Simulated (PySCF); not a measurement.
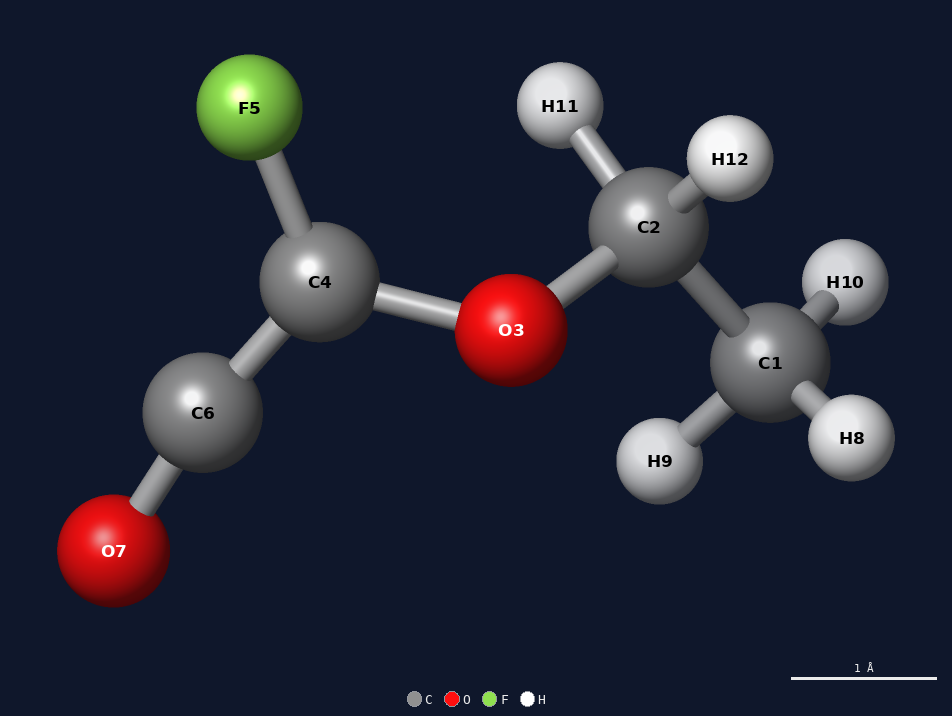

The view is orthographic, and the bar gives the scale. Geometry: a frame of a GFN2-xTB molecular-dynamics simulation, not a minimum.

Write Cartesian coordinates in Å in the frame of the picture: x to the right, y up, z towards the viewer, origin at the mean of the atomic positions.

```xyz
12
C4H5FO2
C    1.61  -0.36  -0.74
C    0.76   0.57   0.09
O   -0.19  -0.14   0.78
C   -1.52   0.19   0.74
F   -2.00   1.40   1.22
C   -2.33  -0.71   0.37
O   -2.94  -1.67  -0.03
H    2.17  -0.89  -0.09
H    0.84  -1.05  -1.16
H    2.13   0.19  -1.56
H    0.15   1.42  -0.44
H    1.33   1.05   0.83
```

The PBE0/pcSseg-1 NMR shielding run behind this (12 atoms in its input) needed 29 s (wall time) on one thread (processor not recorded).
